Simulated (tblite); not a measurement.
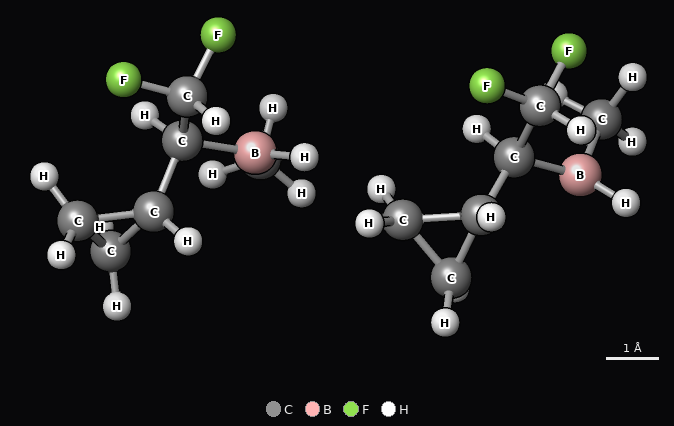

Two geometries of C6H11BF2, drawn at one scale. One is the start of a relaxation, the other its converged end. Style: ball-and-stick. Shown from a free direction.

The calculation used tblite, GFN2-xTB geometry optimisation, gas phase. 

### Which of the two is the end point?

The left one is the relaxed one. The atom that moves furthest after the best rigid fit is an H atom (1.56 Å). By element the largest moves are H 1.56 Å, F 0.84 Å, C 0.79 Å, B 0.59 Å. Some distances before and after: C–C 1.477 → 1.525 Å, C–H 1.126 → 1.079 Å, C–C 1.540 → 1.501 Å, C–C 1.552 → 1.522 Å. Bond angles that change, for instance: B–C–C 117.0° → 107.4°, C–C–H 110.6° → 118.7°, B–C–C 104.7° → 112.6°. Groups turn about C–C by about 40°. Over 168 geometry steps the energy falls by 89.8 kJ/mol. The run took 2.2 s on 1 thread of Intel(R) Xeon(R) Processor @ 2.50GHz, on a shared host.
